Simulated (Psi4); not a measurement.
**Run report: CO₂, excited-state calculation**

CO₂, SMILES O=C=O, computed with TDDFT (B3LYP)/6-31G, RKS (Psi4 1.11).

The geometry was optimised with B3LYP/6-31G.

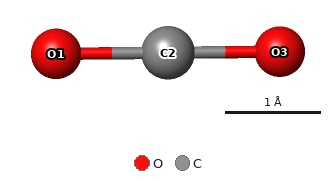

**Figure 1.** The structure as given in the input (ball-and-stick view, seen on its broad side; atoms are numbered from 1 in the order of the input).

The input (job.dat):
```python
memory 1600 mb

molecule mol {
  0 1
  O      0.560911     0.106731    -1.041541
  C      0.000031    -0.000009     0.000000
  O     -0.560885    -0.106749     1.041516
  symmetry c1
}

set globals {
  basis   6-31G
  save_jk true
}

from psi4.driver.procrouting.response.scf_response import tdscf_excitations
e, wfn = energy('b3lyp', return_wfn=True)
states = tdscf_excitations(wfn, states=6, tda=False)
```

Machine: 1 thread of AMD EPYC (Zen 3), 64 GiB of memory available, shared host.

Launch command:
```bash
psi4 -i job.dat -o job.out -n 1
```

Output:
```
Psi4 1.11 release

   => Loading Basis Set <=

    Name: 6-31G
    Role: ORBITAL
    Keyword: BASIS

         ---------------------------------------------------------
                                   SCF
                              RKS Reference
                        1 Threads,   1525 MiB Core
         ---------------------------------------------------------

  ==> Geometry <==

    Molecular point group: c1
    Full point group: C1v

    Geometry (in Angstrom), charge = 0, multiplicity = 1:

       Center              X                  Y                   Z               Mass
    ------------   -----------------  -----------------  -----------------  -----------------
         O            0.000015645454    -0.000002447169    -1.187763951634    15.994914619570
         C            0.000015645454    -0.000002447169     0.000001789866    12.000000000000
         O           -0.000027383275     0.000004283130     1.187762608808    15.994914619570

  Running in c1 symmetry.

  Rotational constants: A = 4073797936.70022  B =      0.37353  C =      0.37353 [cm^-1]
  Rotational constants: A = 122129389683868.62500  B =  11198.12955  C =  11198.12955 [MHz]
  Nuclear repulsion =   57.027089550568462

  Charge       = 0
  Multiplicity = 1
  Electrons    = 22
  Nalpha       = 11
  Nbeta        = 11

  ==> Algorithm <==

  SCF Algorithm Type is DF.
  DIIS enabled.
  MOM disabled.
  Fractional occupation disabled.
  Guess Type is SAD.
  Energy threshold   = 1.00e-06
  Density threshold  = 1.00e-06
  Integral threshold = 1.00e-12

  ==> Primary Basis <==

  Basis Set: 6-31G
    Blend: 6-31G
    Number of shells: 15
    Number of basis functions: 27
    Number of Cartesian functions: 27
    Spherical Harmonics?: false
    Max angular momentum: 1

  ==> DFT Potential <==

   => LibXC <=

    Version 7.1.2

   => Composite Functional: B3LYP <=

    B3LYP Hyb-GGA Exchange-Correlation Functional

    Deriv               =              1
    GGA                 =           TRUE
    Meta                =          FALSE

    Exchange Hybrid     =           TRUE
    MP2 Hybrid          =          FALSE

   => Exchange Functionals <=

    0.0800   Slater exchange
    0.7200         Becke 88

   => Exact (HF) Exchange <=

    0.2000               HF

   => Correlation Functionals <=

    0.1900   Vosko, Wilk & Nusair (VWN5_RPA)
    0.8100   Lee, Yang & Parr

   => LibXC Density Thresholds  <==

    XC_HYB_GGA_XC_B3LYP:  1.00E-15

   => Molecular Quadrature <=

    Radial Scheme          =       TREUTLER
    Pruning Scheme         =           NONE
    Nuclear Scheme         =       TREUTLER

    Blocking Scheme        =         OCTREE
    BS radius alpha        =              1
    Pruning alpha          =              1
    Radial Points          =             75
    Spherical Points       =            302
    Total Points           =          63882
    Total Blocks           =            542
    Max Points             =            256
    Max Functions          =             26
    Weights Tolerance      =       1.00E-15

   => Loading Basis Set <=

    Name: (6-31G AUX)
    Role: JKFIT
    Keyword: DF_BASIS_SCF

  ==> Integral Setup <==

  DFHelper Memory: AOs need 0.002 GiB; user supplied 1.071 GiB.
  SCF_SUBTYPE=INCORE selected. In-core MEM_DF algorithm will be used.
  Using in-core AOs.

  ==> MemDFJK: Density-Fitted J/K Matrices <==

    J tasked:                   Yes
    K tasked:                   Yes
    wK tasked:                   No
    Memory [MiB]:              1096
    Algorithm:                 Core
    Schwarz Cutoff:           1E-12
    Mask sparsity (%):       0.2743
    Fitting Condition:        1E-10

   => Auxiliary Basis Set <=

  Basis Set: (6-31G AUX)
    Blend: CC-PVDZ-JKFIT
    Number of shells: 72
    Number of basis functions: 243
    Number of Cartesian functions: 243
    Spherical Harmonics?: false
    Max angular momentum: 3

  Cached 100.0% of DFT collocation blocks in 0.046 [GiB].

  Minimum eigenvalue in the overlap matrix is 9.3870610149E-03.
  Reciprocal condition number of the overlap matrix is 2.7114738849E-03.
    Using symmetric orthogonalization.

  ==> Pre-Iterations <==

  SCF Guess: Superposition of Atomic Densities via on-the-fly atomic UHF (no occupation information).

   -------------------------
    Irrep   Nso     Nmo
   -------------------------
     A         27      27
   -------------------------
    Total      27      27
   -------------------------

  ==> Iterations <==

                           Total Energy        Delta E     RMS |[F,P]|

   @DF-RKS iter SAD:  -188.11942992471813   -1.88119e+02   0.00000e+00
   @DF-RKS iter   1:  -188.34534513951169   -2.25915e-01   2.39624e-02 ADIIS/DIIS
   @DF-RKS iter   2:  -188.00786407744238    3.37481e-01   4.19370e-02 ADIIS/DIIS
   @DF-RKS iter   3:  -188.49658012144786   -4.88716e-01   3.74176e-03 ADIIS/DIIS
   @DF-RKS iter   4:  -188.50021143232919   -3.63131e-03   2.38343e-04 ADIIS/DIIS
   @DF-RKS iter   5:  -188.50023331777001   -2.18854e-05   2.40843e-05 DIIS
   @DF-RKS iter   6:  -188.50023346534653   -1.47577e-07   4.75666e-06 DIIS
   @DF-RKS iter   7:  -188.50023346929299   -3.94647e-09   2.96668e-06 DIIS
   @DF-RKS iter   8:  -188.50023347180903   -2.51603e-09   9.92064e-08 DIIS
  Energy and wave function converged.

  ==> Post-Iterations <==

   Electrons on quadrature grid:
      Ntotal   =   21.9999995593 ; deviation = -4.407e-07

    Orbital Energies [Eh]
    ---------------------

    Doubly Occupied:

       1A    -19.252159     2A    -19.252046     3A    -10.404908
       4A     -1.184014     5A     -1.148356     6A     -0.563306
       7A     -0.525732     8A     -0.525732     9A     -0.515655
      10A     -0.372931    11A     -0.372931

    Virtual:

      12A     -0.003430    13A     -0.003430    14A      0.056371
      15A      0.371419    16A      0.466254    17A      0.466254
      18A      0.608795    19A      0.724049    20A      0.867037
      21A      0.873690    22A      0.873690    23A      1.000863
      24A      1.040364    25A      1.040364    26A      1.640168
      27A      1.965353

    Final Occupation by Irrep:
              A
    DOCC [    11 ]
    NA   [    11 ]
    NB   [    11 ]

  @DF-RKS Final Energy:  -188.50023347180903

   => Energetics <=

    Nuclear Repulsion Energy =             57.0270895505684621
    One-Electron Energy =                -369.7441999206594119
    Two-Electron Energy =                 142.4140109622452428
    DFT Exchange-Correlation Energy =     -18.1971340639633219
    Empirical Dispersion Energy =           0.0000000000000000
    VV10 Nonlocal Energy =                  0.0000000000000000
    Total Energy =                       -188.5002334718090253

Computation Completed

Properties will be evaluated at   0.000000,   0.000000,   0.000000 [a0]

Properties computed using the SCF density matrix

 Multipole Moments:

 ------------------------------------------------------------------------------------
     Multipole            Electronic (a.u.)      Nuclear  (a.u.)        Total (a.u.)
 ------------------------------------------------------------------------------------

 L = 1.  Multiply by 2.5417464519 to convert [e a0] to [Debye]
 Dipole X            :          0.0000192           -0.0000001            0.0000191
 Dipole Y            :         -0.0000030            0.0000000           -0.0000030
 Dipole Z            :          0.0000094           -0.0000000            0.0000094
 Magnitude           :                                                    0.0000215

 ------------------------------------------------------------------------------------

	total time  =          2 seconds =       0.03 minutes

******************************************************************************************
**********                               WARNING                                **********
**********       The names of excited state variables changed between 1.5       **********
**********     and 1.6. For a quick solution, remove the symmetry specifier     **********
**********   from the variable name. For full details, see 'Notes on Psivars'   **********
**********                        in the documentation.                         **********
******************************************************************************************

         ---------------------------------------------------------
                         TDSCF excitation energies
         ---------------------------------------------------------

  ==> Options <==

     Residual threshold  : 1.0000e-04
     Initial guess       : denominators
     Reference           : RHF
     Solver type         : RPA (Hamiltonian)

  ==> Requested Excitations <==

      6 singlet states with A symmetry

  ==> Seeking the lowest 6 singlet states with A symmetry

                        Generalized Hamiltonian Solver

  ==> Options <==

    Max number of iterations        = 60
    Eigenvector tolerance           = 1.0000e-04
    Max number of expansion vectors = 1200

  => Iterations <=
                              Max[D[value]]     Max[|R|]   # vectors
  HamiltonianSolver iter   1:   4.36470e-01  7.25075e-02     24
  HamiltonianSolver iter   2:   9.33656e-04  1.14158e-02     36
  HamiltonianSolver iter   3:   4.45962e-06  3.19648e-03     42
  HamiltonianSolver iter   4:   1.98002e-07  3.52048e-04     46
  HamiltonianSolver iter   5:   8.21874e-09  2.75169e-05     50      Converged

******************************************************************************************
**********                               WARNING                                **********
**********  Length-gauge rotatory strengths are **NOT** gauge-origin invariant  **********
******************************************************************************************

                                    Excitation Energy         Total Energy        Oscillator Strength             Rotatory Strength
     #   Sym: GS->ES (Trans)        au              eV              au          au (length)    au (velocity)    au (length)    au (velocity)
    ---- -------------------- --------------- --------------- --------------- --------------- --------------- --------------- ---------------
     1        A->A (1 A)       0.28734         7.81894        -188.21289       0.0000          0.0000          0.0000          0.0000
     2        A->A (1 A)       0.30157         8.20607        -188.19867       0.0000          0.0000         -0.0000          0.0000
     3        A->A (1 A)       0.30157         8.20608        -188.19867       0.0000          0.0000         -0.0000         -0.0000
     4        A->A (1 A)       0.36229         9.85849        -188.13794       0.0000          0.0000         -0.0000         -0.0000
     5        A->A (1 A)       0.36229         9.85849        -188.13794       0.0000          0.0000          0.0000          0.0000
     6        A->A (1 A)       0.43580         11.85883       -188.06443       0.0000          0.0000         -0.0000         -0.0000

Contributing excitations and de-excitations
Only contributions with abs(coeff) > 1.00e-01 will be printed:

Excited State    1 (1 A):   0.28734 au   158.57 nm f = 0.0000
  Sums of squares: Xssq =  1.001440e+00; Yssq =  1.439781e-03; Xssq - Yssq =  1.000000e+00
     10a  ->  12a     0.707440 (50.047%)
     11a  ->  13a    -0.707439 (50.047%)

Excited State    2 (1 A):   0.30157 au   151.09 nm f = 0.0000
  Sums of squares: Xssq =  1.000156e+00; Yssq =  1.563036e-04; Xssq - Yssq =  1.000000e+00
     10a  ->  12a     0.707033 (49.990%)
     11a  ->  13a     0.707033 (49.990%)

Excited State    3 (1 A):   0.30157 au   151.09 nm f = 0.0000
  Sums of squares: Xssq =  1.000156e+00; Yssq =  1.562971e-04; Xssq - Yssq =  1.000000e+00
     10a  ->  13a    -0.707033 (49.990%)
     11a  ->  12a     0.707033 (49.990%)

Excited State    4 (1 A):   0.36229 au   125.76 nm f = 0.0000
  Sums of squares: Xssq =  1.000606e+00; Yssq =  6.063768e-04; Xssq - Yssq =  1.000000e+00
     11a  ->  14a     0.998926 (99.785%)

Excited State    5 (1 A):   0.36229 au   125.76 nm f = 0.0000
  Sums of squares: Xssq =  1.000606e+00; Yssq =  6.063766e-04; Xssq - Yssq =  1.000000e+00
     10a  ->  14a    -0.998926 (99.785%)

Excited State    6 (1 A):   0.43580 au   104.55 nm f = 0.0000
  Sums of squares: Xssq =  1.000337e+00; Yssq =  3.366173e-04; Xssq - Yssq =  1.000000e+00
      7a  ->  12a    -0.706823 (49.960%)
      8a  ->  13a     0.706823 (49.960%)

******************************************************************************************
**********                               WARNING                                **********
**********       The names of excited state variables changed between 1.5       **********
**********     and 1.6. For a quick solution, remove the symmetry specifier     **********
**********   from the variable name. For full details, see 'Notes on Psivars'   **********
**********                        in the documentation.                         **********
******************************************************************************************

    Psi4 run time: 0:00:07.14
```

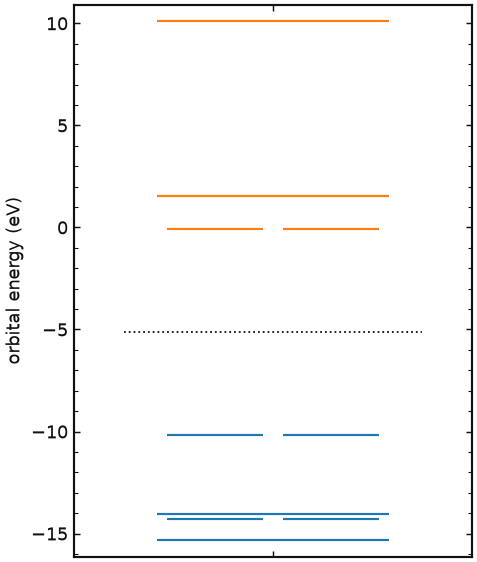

**Figure 2.** Orbital energies near the frontier; the dotted line parts filled from empty levels, and levels within 0.02 eV of each other stand side by side. Highest filled −10.15 eV, lowest empty −0.09 eV, 10.06 eV apart.

Key numbers:

| quantity | value |
| --- | --- |
| outcome | converged |
| total energy | −188.500233 hartree |
| basis functions | 27 |
| HOMO | −10.15 eV |
| LUMO | −0.09 eV |
| dipole moment | 0.00 D |
| lowest excitation | 7.82 eV |
| wall time | 9.6 s |
| peak memory | 0.23 GiB |
